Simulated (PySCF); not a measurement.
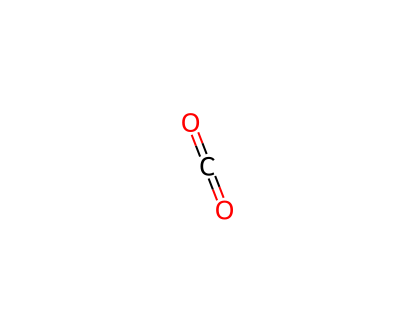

(Drawn from a calculation with PySCF.)

A structural formula.

Give its SMILES.

Answer. O=C=O

Give the formula, hydrogens included.

Answer. CO2.

An optimisation with PBE0-D3(BJ)/def2-SVP gave a structure of which point group?

Answer. D∞h.

The PBE0-D3(BJ)/def2-SVP geometry optimisation behind this (3 atoms in its input) took 1.2 s of wall time on one thread (processor not recorded).
